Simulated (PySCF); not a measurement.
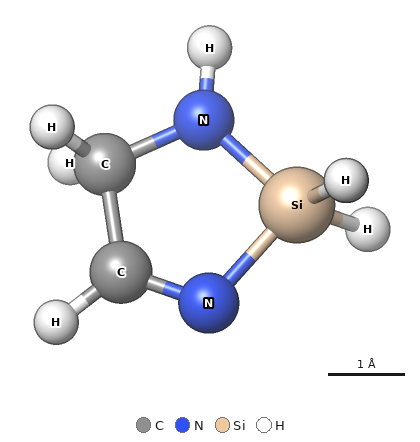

**Figure 1.** The structure as given in the input (ball-and-stick view, seen at a tilt). Bond lengths as drawn: C–C 1.50 Å, C–H 1.09 to 1.10 Å, C–N 1.26 to 1.44 Å, H–N 1.00 Å, H–Si 1.46 Å and N–Si 1.72 to 1.75 Å.

**Property calculation, with input and output: C₂H₆N₂Si**

C₂H₆N₂Si, SMILES C1=N[SiH2]NC1, computed with HF/def2-TZVP, RHF (PySCF 2.14.0).

The geometry comes from this level: GFN2-xTB.

## Output
```
PySCF version 2.14.0

[INPUT] num. atoms = 11
[INPUT] num. electrons = 46
[INPUT] charge = 0
[INPUT] spin (= nelec alpha-beta = 2S) = 0
[INPUT] symmetry False subgroup None
[INPUT] Mole.unit = angstrom
[INPUT] Symbol           X                Y                Z      unit          X                Y                Z       unit  Magmom
[INPUT]  1 C      0.375680000000   1.289250000000   0.131490000000 AA    0.709932310477   2.436329406096   0.248480088119 Bohr   0.0
[INPUT]  2 N      0.918520000000   0.636210000000   1.056900000000 AA    1.735751239936   1.202262657710   1.997251541053 Bohr   0.0
[INPUT]  3 Si     0.477200000000  -1.058660000000   0.949450000000 AA    0.901777306642  -2.000577459032   1.794200468968 Bohr   0.0
[INPUT]  4 N     -0.477740000000  -0.790420000000  -0.458310000000 AA   -0.902797758750  -1.493677323379  -0.866080380149 Bohr   0.0
[INPUT]  5 C     -0.508310000000   0.589060000000  -0.860120000000 AA   -0.960566686378   1.113162070936  -1.625391234261 Bohr   0.0
[INPUT]  6 H      0.534560000000   2.358070000000   0.032070000000 AA    1.010171997147   4.456106482553   0.060603516815 Bohr   0.0
[INPUT]  7 H      1.653970000000  -1.886420000000   0.699900000000 AA    3.125550318247  -3.564817155902   1.322619314583 Bohr   0.0
[INPUT]  8 H     -0.283090000000  -1.468040000000   2.128010000000 AA   -0.534962568603  -2.774193539906   4.021356090336 Bohr   0.0
[INPUT]  9 H     -1.051870000000  -1.426660000000  -0.978510000000 AA   -1.987746218646  -2.695996672872  -1.849115910148 Bohr   0.0
[INPUT] 10 H     -1.519130000000   1.019820000000  -0.823210000000 AA   -2.870739647611   1.927180496354  -1.555641443003 Bohr   0.0
[INPUT] 11 H     -0.119790000000   0.737780000000  -1.877690000000 AA   -0.226370292462   1.394202140182  -3.548319846835 Bohr   0.0

nuclear repulsion = 229.828971376416
number of shells = 81
number of NR pGTOs = 295
number of NR cGTOs = 197
basis = def2-tzvp
ecp = {}

******** <class 'pyscf.scf.hf.RHF'> ********
method = RHF
initial guess = minao
damping factor = 0
level_shift factor = 0
DIIS = <class 'pyscf.scf.diis.CDIIS'>
diis_start_cycle = 1
diis_space = 8
diis_damp = 0
SCF conv_tol = 0.001
SCF conv_tol_grad = None
SCF max_cycles = 50
direct_scf = True
direct_scf_tol = 1e-13
Set gradient conv threshold to 0.0316228
Initial guess from minao.
init E= -478.166157312049
  HOMO = -0.240534330520227  LUMO = 0.027331821114764  gap/eV = 7.28901
cycle= 1 E= -477.077312825482  delta_E= 1.09  |g|= 0.525  |ddm|=  2.5
  HOMO = -0.348612897311978  LUMO = 0.116825935166142  gap/eV = 12.66524
cycle= 2 E= -477.143247201591  delta_E= -0.0659  |g|= 0.304  |ddm|= 0.518
  HOMO = -0.376584436174877  LUMO = 0.116273603502006  gap/eV = 13.41135
cycle= 3 E= -477.162838614949  delta_E= -0.0196  |g|= 0.0779  |ddm|= 0.253
  HOMO = -0.373993706426758  LUMO = 0.122172572780736  gap/eV = 13.50137
cycle= 4 E= -477.165048636444  delta_E= -0.00221  |g|= 0.0181  |ddm|= 0.101
  HOMO = -0.373121209184954  LUMO = 0.121693020641391  gap/eV = 13.46458
cycle= 5 E= -477.165187294334  delta_E= -0.000139  |g|= 0.00683  |ddm|= 0.0356
  HOMO = -0.374411695687332  LUMO = 0.121198968277495  gap/eV = 13.48625
```

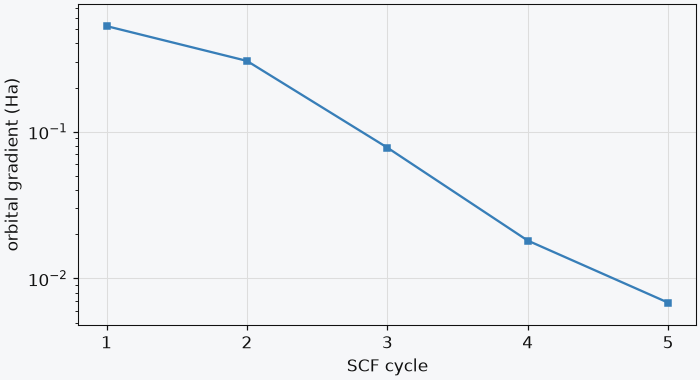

**Figure 2.** Convergence of the self-consistent field: orbital gradient against the SCF cycle. The residual falls at every step.

```
Extra cycle  E= -477.16521324597  delta_E= -2.6e-05  |g|= 0.00382  |ddm|= 0.0126
converged SCF energy = -477.16521324597
E(HF) = -477.165213246
**** SCF Summaries ****
Total Energy =                        -477.165213245969767
Nuclear Repulsion Energy =             229.828971376415581
One-electron Energy =                -1112.657777562743149
Two-electron Energy =                  405.663592940357830
Two-electron Coulomb Energy =          451.954821353030127
DFT Exchange-Correlation Energy =      -46.291228412672297
HOMO-LUMO gap [eV] =                    13.486253092775431
**** MO energy ****
MO #1   energy= -68.7746197349817  occ= 2
MO #2   energy= -15.531767576866   occ= 2
MO #3   energy= -15.5236121105651  occ= 2
MO #4   energy= -11.2816239910605  occ= 2
MO #5   energy= -11.2642737207947  occ= 2
MO #6   energy= -6.12228099469193  occ= 2
MO #7   energy= -4.22955297738757  occ= 2
MO #8   energy= -4.22886107202302  occ= 2
MO #9   energy= -4.2284496505178   occ= 2
MO #10  energy= -1.23953391258952  occ= 2
MO #11  energy= -1.14398366237263  occ= 2
MO #12  energy= -0.946302827989356 occ= 2
MO #13  energy= -0.779316399348147 occ= 2
MO #14  energy= -0.722271620144532 occ= 2
MO #15  energy= -0.675424547946598 occ= 2
MO #16  energy= -0.627398421660864 occ= 2
MO #17  energy= -0.573133204996025 occ= 2
MO #18  energy= -0.551438923325785 occ= 2
MO #19  energy= -0.520250072547633 occ= 2
MO #20  energy= -0.506256642787571 occ= 2
MO #21  energy= -0.430519914896436 occ= 2
MO #22  energy= -0.390508081186387 occ= 2
MO #23  energy= -0.374411695687332 occ= 2
MO #24  energy= 0.121198968277495  occ= 0
MO #25  energy= 0.133988726022363  occ= 0
MO #26  energy= 0.14437621014061   occ= 0
MO #27  energy= 0.158486031092879  occ= 0
MO #28  energy= 0.177110757568903  occ= 0
MO #29  energy= 0.196970987662983  occ= 0
MO #30  energy= 0.203367885476069  occ= 0
MO #31  energy= 0.211325777348213  occ= 0
MO #32  energy= 0.244200802699213  occ= 0
MO #33  energy= 0.257897268476406  occ= 0
MO #34  energy= 0.287945705879032  occ= 0
MO #35  energy= 0.298859885516371  occ= 0
MO #36  energy= 0.323512996945527  occ= 0
MO #37  energy= 0.339371493578457  occ= 0
MO #38  energy= 0.377164794586975  occ= 0
MO #39  energy= 0.383895698899312  occ= 0
MO #40  energy= 0.389447138496992  occ= 0
MO #41  energy= 0.419058398779312  occ= 0
MO #42  energy= 0.426163767941938  occ= 0
MO #43  energy= 0.444665102796791  occ= 0
MO #44  energy= 0.455834986797456  occ= 0
MO #45  energy= 0.510254408758937  occ= 0
MO #46  energy= 0.515110903728136  occ= 0
MO #47  energy= 0.524916918939401  occ= 0
MO #48  energy= 0.545109833980365  occ= 0
MO #49  energy= 0.567309963426779  occ= 0
MO #50  energy= 0.575050383274704  occ= 0
MO #51  energy= 0.601249480812905  occ= 0
MO #52  energy= 0.611585878172873  occ= 0
MO #53  energy= 0.647728906932512  occ= 0
MO #54  energy= 0.653201952994897  occ= 0
MO #55  energy= 0.671501917605783  occ= 0
MO #56  energy= 0.683090348031489  occ= 0
MO #57  energy= 0.717858435379745  occ= 0
MO #58  energy= 0.727711120284881  occ= 0
MO #59  energy= 0.768890249137503  occ= 0
MO #60  energy= 0.777786120415417  occ= 0
MO #61  energy= 0.786797358735382  occ= 0
MO #62  energy= 0.803597390639782  occ= 0
MO #63  energy= 0.824079123246219  occ= 0
MO #64  energy= 0.85833252473028   occ= 0
MO #65  energy= 0.901596086883395  occ= 0
MO #66  energy= 0.908632448762356  occ= 0
MO #67  energy= 0.944309090311233  occ= 0
MO #68  energy= 0.947325413017479  occ= 0
MO #69  energy= 1.07417478966485   occ= 0
MO #70  energy= 1.1252267216162    occ= 0
MO #71  energy= 1.17387321926232   occ= 0
MO #72  energy= 1.17802661222495   occ= 0
MO #73  energy= 1.21780973151323   occ= 0
MO #74  energy= 1.22333183972394   occ= 0
MO #75  energy= 1.23409905471731   occ= 0
MO #76  energy= 1.26556817915024   occ= 0
MO #77  energy= 1.275201524808     occ= 0
MO #78  energy= 1.29772918515741   occ= 0
MO #79  energy= 1.3062068667746    occ= 0
MO #80  energy= 1.32681802325929   occ= 0
MO #81  energy= 1.38199673153676   occ= 0
MO #82  energy= 1.39349834652548   occ= 0
MO #83  energy= 1.40813169733977   occ= 0
MO #84  energy= 1.43023723717977   occ= 0
MO #85  energy= 1.48903112077749   occ= 0
MO #86  energy= 1.56064680939284   occ= 0
MO #87  energy= 1.57581761219562   occ= 0
MO #88  energy= 1.60561224035899   occ= 0
MO #89  energy= 1.63078022435709   occ= 0
MO #90  energy= 1.63595514069303   occ= 0
MO #91  energy= 1.67239751734936   occ= 0
MO #92  energy= 1.70468875406943   occ= 0
MO #93  energy= 1.74623370501813   occ= 0
MO #94  energy= 1.75694648257913   occ= 0
MO #95  energy= 1.77633818494515   occ= 0
MO #96  energy= 1.80330703428431   occ= 0
MO #97  energy= 1.82540608549355   occ= 0
MO #98  energy= 1.8297560922035    occ= 0
MO #99  energy= 1.86870631683174   occ= 0
MO #100 energy= 1.87874742913838   occ= 0
MO #101 energy= 1.9102770940944    occ= 0
MO #102 energy= 1.95501356487393   occ= 0
MO #103 energy= 1.98865205169881   occ= 0
MO #104 energy= 1.99295270244022   occ= 0
MO #105 energy= 2.0659019279579    occ= 0
MO #106 energy= 2.08051279272608   occ= 0
MO #107 energy= 2.1275226338601    occ= 0
MO #108 energy= 2.17195006371743   occ= 0
MO #109 energy= 2.23740533704815   occ= 0
MO #110 energy= 2.24277728993934   occ= 0
MO #111 energy= 2.26860193463451   occ= 0
MO #112 energy= 2.30538539987047   occ= 0
MO #113 energy= 2.33289642306775   occ= 0
MO #114 energy= 2.34293906225513   occ= 0
MO #115 energy= 2.39201381018056   occ= 0
MO #116 energy= 2.41237825108798   occ= 0
MO #117 energy= 2.43216960321374   occ= 0
MO #118 energy= 2.52893945823426   occ= 0
MO #119 energy= 2.54974539026404   occ= 0
MO #120 energy= 2.60507012393596   occ= 0
MO #121 energy= 2.62406308665104   occ= 0
MO #122 energy= 2.63286142815932   occ= 0
MO #123 energy= 2.70279220910055   occ= 0
MO #124 energy= 2.74843640779145   occ= 0
MO #125 energy= 2.75651842032449   occ= 0
MO #126 energy= 2.79807736556489   occ= 0
MO #127 energy= 2.82683829582642   occ= 0
MO #128 energy= 2.91358244852448   occ= 0
MO #129 energy= 2.92733540282116   occ= 0
MO #130 energy= 2.936000591112     occ= 0
MO #131 energy= 2.98276422153876   occ= 0
MO #132 energy= 2.98753006775178   occ= 0
MO #133 energy= 3.02357741523783   occ= 0
MO #134 energy= 3.05924789388648   occ= 0
MO #135 energy= 3.12591991123374   occ= 0
MO #136 energy= 3.16570994062594   occ= 0
MO #137 energy= 3.1885501304358    occ= 0
MO #138 energy= 3.23172158734637   occ= 0
MO #139 energy= 3.27772822560337   occ= 0
MO #140 energy= 3.2980629033861    occ= 0
MO #141 energy= 3.37917673229547   occ= 0
MO #142 energy= 3.39794047110252   occ= 0
MO #143 energy= 3.46489664764153   occ= 0
MO #144 energy= 3.48839378879847   occ= 0
MO #145 energy= 3.49439885385906   occ= 0
MO #146 energy= 3.55534209418804   occ= 0
MO #147 energy= 3.5645622733729    occ= 0
MO #148 energy= 3.61824161771139   occ= 0
MO #149 energy= 3.63070676298914   occ= 0
MO #150 energy= 3.68586110213354   occ= 0
MO #151 energy= 3.73495903943389   occ= 0
MO #152 energy= 3.78316375916738   occ= 0
MO #153 energy= 3.83212676283488   occ= 0
MO #154 energy= 3.85548978835341   occ= 0
MO #155 energy= 3.97572385684712   occ= 0
MO #156 energy= 3.99103457735752   occ= 0
MO #157 energy= 4.11173980890689   occ= 0
MO #158 energy= 4.18929579915441   occ= 0
MO #159 energy= 4.23949185248746   occ= 0
MO #160 energy= 4.30934060686848   occ= 0
MO #161 energy= 4.37134918331627   occ= 0
MO #162 energy= 4.4807001737708    occ= 0
MO #163 energy= 4.4925174535368    occ= 0
MO #164 energy= 4.55249365142447   occ= 0
MO #165 energy= 4.62967655819384   occ= 0
MO #166 energy= 4.66846480949325   occ= 0
MO #167 energy= 4.72501951840433   occ= 0
MO #168 energy= 4.83047541354336   occ= 0
MO #169 energy= 4.8476642392523    occ= 0
MO #170 energy= 4.99775514904702   occ= 0
MO #171 energy= 5.01034842370321   occ= 0
MO #172 energy= 5.09575719498068   occ= 0
MO #173 energy= 5.18632921578409   occ= 0
MO #174 energy= 5.29842667092519   occ= 0
MO #175 energy= 5.35441514049569   occ= 0
MO #176 energy= 5.35749339446998   occ= 0
MO #177 energy= 5.37193806575715   occ= 0
MO #178 energy= 5.47127097122415   occ= 0
MO #179 energy= 5.50591838233499   occ= 0
MO #180 energy= 5.51585193794216   occ= 0
MO #181 energy= 5.65506208271577   occ= 0
MO #182 energy= 5.7241302057871    occ= 0
MO #183 energy= 5.74132546218973   occ= 0
MO #184 energy= 5.79297557118106   occ= 0
MO #185 energy= 5.8146690104444    occ= 0
MO #186 energy= 5.91419882848944   occ= 0
MO #187 energy= 5.91557768607004   occ= 0
MO #188 energy= 6.02463072154495   occ= 0
MO #189 energy= 6.21023035829605   occ= 0
MO #190 energy= 6.80234141239264   occ= 0
MO #191 energy= 7.20789774134573   occ= 0
MO #192 energy= 7.32045757920664   occ= 0
MO #193 energy= 12.2033970970961   occ= 0
MO #194 energy= 23.5508928160467   occ= 0
MO #195 energy= 23.7989280460039   occ= 0
MO #196 energy= 33.4494843580317   occ= 0
MO #197 energy= 33.4739845649726   occ= 0
 ** Mulliken pop on meta-lowdin orthogonal AOs  **
 ** Mulliken pop  **
pop of  0 C 1s            1.99999
pop of  0 C 2s            0.98013
pop of  0 C 3s            0.00509
pop of  0 C 4s            0.00089
pop of  0 C 5s            0.00021
pop of  0 C 2px           0.87231
pop of  0 C 2py           1.06611
pop of  0 C 2pz           0.91239
pop of  0 C 3px           0.00620
pop of  0 C 3py           0.00327
pop of  0 C 3pz           0.00838
pop of  0 C 4px           0.00042
pop of  0 C 4py           0.00120
pop of  0 C 4pz           0.00072
pop of  0 C 3dxy          0.00346
pop of  0 C 3dyz          0.00388
pop of  0 C 3dz^2         0.00373
pop of  0 C 3dxz          0.00282
pop of  0 C 3dx2-y2       0.00338
pop of  0 C 4dxy          0.00032
pop of  0 C 4dyz          0.00021
pop of  0 C 4dz^2         0.00035
pop of  0 C 4dxz          0.00045
pop of  0 C 4dx2-y2       0.00027
pop of  0 C 4f-3          0.00061
pop of  0 C 4f-2          0.00062
pop of  0 C 4f-1          0.00054
pop of  0 C 4f+0          0.00016
pop of  0 C 4f+1          0.00038
pop of  0 C 4f+2          0.00031
pop of  0 C 4f+3          0.00019
pop of  1 N 1s            1.99999
pop of  1 N 2s            1.42934
pop of  1 N 3s            0.00757
pop of  1 N 4s            0.00251
pop of  1 N 5s            0.00015
pop of  1 N 2px           1.32534
pop of  1 N 2py           1.38533
pop of  1 N 2pz           1.37793
pop of  1 N 3px           0.00864
pop of  1 N 3py           0.00675
pop of  1 N 3pz           0.00803
pop of  1 N 4px           0.00039
pop of  1 N 4py           0.00218
pop of  1 N 4pz           0.00024
pop of  1 N 3dxy          0.00226
pop of  1 N 3dyz          0.00225
pop of  1 N 3dz^2         0.00460
pop of  1 N 3dxz          0.00406
pop of  1 N 3dx2-y2       0.00333
pop of  1 N 4dxy          0.00028
pop of  1 N 4dyz          0.00016
pop of  1 N 4dz^2         0.00025
pop of  1 N 4dxz          0.00017
pop of  1 N 4dx2-y2       0.00053
pop of  1 N 4f-3          0.00026
pop of  1 N 4f-2          0.00024
pop of  1 N 4f-1          0.00045
pop of  1 N 4f+0          0.00008
pop of  1 N 4f+1          0.00010
pop of  1 N 4f+2          0.00015
pop of  1 N 4f+3          0.00019
pop of  2 Si 1s           2.00000
pop of  2 Si 2s           1.99989
pop of  2 Si 3s           0.92590
pop of  2 Si 4s           0.00573
pop of  2 Si 5s           0.00010
pop of  2 Si 2px          1.99999
pop of  2 Si 2py          1.99999
pop of  2 Si 2pz          1.99999
pop of  2 Si 3px          0.69773
pop of  2 Si 3py          0.58887
pop of  2 Si 3pz          0.63893
pop of  2 Si 4px          0.01155
pop of  2 Si 4py          0.01235
pop of  2 Si 4pz          0.01070
pop of  2 Si 5px          0.00086
pop of  2 Si 5py          0.00090
pop of  2 Si 5pz          0.00097
pop of  2 Si 6px          0.00002
pop of  2 Si 6py          0.00001
pop of  2 Si 6pz          0.00002
pop of  2 Si 3dxy         0.01298
pop of  2 Si 3dyz         0.00701
pop of  2 Si 3dz^2        0.01843
pop of  2 Si 3dxz         0.01341
pop of  2 Si 3dx2-y2      0.01103
pop of  2 Si 4dxy         0.00279
pop of  2 Si 4dyz         0.00127
pop of  2 Si 4dz^2        0.00234
pop of  2 Si 4dxz         0.00227
pop of  2 Si 4dx2-y2      0.00147
pop of  2 Si 4f-3         0.00075
pop of  2 Si 4f-2         0.00052
pop of  2 Si 4f-1         0.00059
pop of  2 Si 4f+0         0.00067
pop of  2 Si 4f+1         0.00107
pop of  2 Si 4f+2         0.00028
pop of  2 Si 4f+3         0.00066
pop of  3 N 1s            1.99999
pop of  3 N 2s            1.29238
pop of  3 N 3s            0.00175
pop of  3 N 4s            0.00215
pop of  3 N 5s            0.00011
pop of  3 N 2px           1.62531
pop of  3 N 2py           1.18854
pop of  3 N 2pz           1.51633
pop of  3 N 3px           0.01792
pop of  3 N 3py           0.00250
pop of  3 N 3pz           0.01149
pop of  3 N 4px           0.00124
pop of  3 N 4py           0.00072
pop of  3 N 4pz           0.00205
pop of  3 N 3dxy          0.00087
pop of  3 N 3dyz          0.00082
pop of  3 N 3dz^2         0.00111
pop of  3 N 3dxz          0.00244
pop of  3 N 3dx2-y2       0.00131
pop of  3 N 4dxy          0.00025
pop of  3 N 4dyz          0.00034
pop of  3 N 4dz^2         0.00023
pop of  3 N 4dxz          0.00034
pop of  3 N 4dx2-y2       0.00013
pop of  3 N 4f-3          0.00026
pop of  3 N 4f-2          0.00049
pop of  3 N 4f-1          0.00011
pop of  3 N 4f+0          0.00030
pop of  3 N 4f+1          0.00047
pop of  3 N 4f+2          0.00035
pop of  3 N 4f+3          0.00017
pop of  4 C 1s            1.99999
pop of  4 C 2s            0.99575
pop of  4 C 3s            0.00265
pop of  4 C 4s            0.00090
pop of  4 C 5s            0.00006
pop of  4 C 2px           1.08224
pop of  4 C 2py           0.88796
pop of  4 C 2pz           1.07105
pop of  4 C 3px           0.00347
pop of  4 C 3py           0.00401
pop of  4 C 3pz           0.00322
pop of  4 C 4px           0.00065
pop of  4 C 4py           0.00038
pop of  4 C 4pz           0.00059
pop of  4 C 3dxy          0.00389
pop of  4 C 3dyz          0.00297
pop of  4 C 3dz^2         0.00197
pop of  4 C 3dxz          0.00246
pop of  4 C 3dx2-y2       0.00243
pop of  4 C 4dxy          0.00023
pop of  4 C 4dyz          0.00016
pop of  4 C 4dz^2         0.00037
pop of  4 C 4dxz          0.00032
pop of  4 C 4dx2-y2       0.00040
pop of  4 C 4f-3          0.00085
pop of  4 C 4f-2          0.00009
pop of  4 C 4f-1          0.00021
pop of  4 C 4f+0          0.00046
pop of  4 C 4f+1          0.00076
pop of  4 C 4f+2          0.00012
pop of  4 C 4f+3          0.00007
pop of  5 H 1s            0.88922
pop of  5 H 2s            0.00706
pop of  5 H 3s            0.00278
pop of  5 H 2px           0.00019
pop of  5 H 2py           0.00158
pop of  5 H 2pz           0.00015
pop of  6 H 1s            1.15694
pop of  6 H 2s            0.00393
pop of  6 H 3s            0.00201
pop of  6 H 2px           0.00455
pop of  6 H 2py           0.00204
pop of  6 H 2pz           0.00052
pop of  7 H 1s            1.15764
pop of  7 H 2s            0.00394
pop of  7 H 3s            0.00206
pop of  7 H 2px           0.00223
pop of  7 H 2py           0.00053
pop of  7 H 2pz           0.00435
pop of  8 H 1s            0.76212
pop of  8 H 2s            0.00556
pop of  8 H 3s            0.00353
pop of  8 H 2px           0.00130
pop of  8 H 2py           0.00055
pop of  8 H 2pz           0.00089
pop of  9 H 1s            0.89984
pop of  9 H 2s            0.00485
pop of  9 H 3s            0.00218
pop of  9 H 2px           0.00141
pop of  9 H 2py           0.00027
pop of  9 H 2pz           0.00005
pop of  10 H 1s           0.89898
pop of  10 H 2s           0.00489
pop of  10 H 3s           0.00219
pop of  10 H 2px          0.00018
pop of  10 H 2py          0.00018
pop of  10 H 2pz          0.00137
 ** Mulliken atomic charges  **
charge of    0C =      0.12104
charge of    1N =     -0.57375
charge of    2Si =      1.02796
charge of    3N =     -0.67248
charge of    4C =     -0.07070
charge of    5H =      0.09902
charge of    6H =     -0.16999
charge of    7H =     -0.17075
charge of    8H =      0.22605
charge of    9H =      0.09138
charge of   10H =      0.09220
Dipole moment(X, Y, Z, Debye): -1.78649, -0.38303, -2.12979
Traceless quadrupole moment (Debye*A):

IAO charges [ 0.1122 -0.6441  1.2252 -0.7755 -0.1229  0.1288 -0.2108 -0.2117  0.2605
  0.1187  0.1196]
```

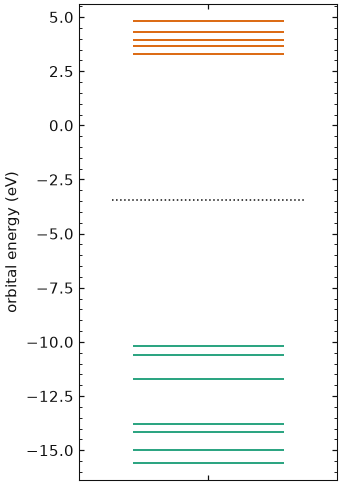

**Figure 3.** Orbital energies near the frontier; the dotted line parts filled from empty levels, and levels within 0.02 eV of each other stand side by side. Highest filled −10.19 eV, lowest empty 3.30 eV, 13.49 eV apart.

This output came from the following input.

## Input (calc.py)
```python
# C1=N[SiH2]NC1
import numpy
from pyscf import gto, scf, lo

system = gto.M(
    atom='input.xyz',
    basis='def2-tzvp',
    max_memory=1860,
    spin=0,
    verbose=4,
)

myscf = system.RHF()
myscf.conv_tol = 0.001
myscf.kernel()

e_final = myscf.e_tot
print('E(%s) = %.9f' % ('HF', e_final))
myscf.analyze()
quad = myscf.quad_moment()
occ = myscf.mo_coeff[:, myscf.mo_occ > 0]
iaos = lo.vec_lowdin(lo.iao.iao(system, occ), myscf.get_ovlp())
c = iaos.T @ myscf.get_ovlp() @ occ
pop_iao, q_iao = scf.hf.mulliken_pop(lo.iao.reference_mol(system), (c * myscf.mo_occ[myscf.mo_occ > 0]) @ c.T, numpy.eye(c.shape[0]), verbose=0)
print('IAO charges', numpy.round(q_iao, 4))
```

## File input.xyz
```
11

C      0.375680     1.289250     0.131490
N      0.918520     0.636210     1.056900
Si     0.477200    -1.058660     0.949450
N     -0.477740    -0.790420    -0.458310
C     -0.508310     0.589060    -0.860120
H      0.534560     2.358070     0.032070
H      1.653970    -1.886420     0.699900
H     -0.283090    -1.468040     2.128010
H     -1.051870    -1.426660    -0.978510
H     -1.519130     1.019820    -0.823210
H     -0.119790     0.737780    -1.877690
```

Command:
```bash
OMP_NUM_THREADS=1 python calc.py
```

## Key numbers

```tsv
quantity	value
outcome	converged
total energy	−477.165213 hartree
basis functions	197
HOMO	−10.19 eV
LUMO	3.30 eV
dipole moment	2.81 D
hardware	1 thread of Arm Neoverse V1, 24 GiB of memory available, shared host
wall time	16 s
peak memory	1.5 GiB
```
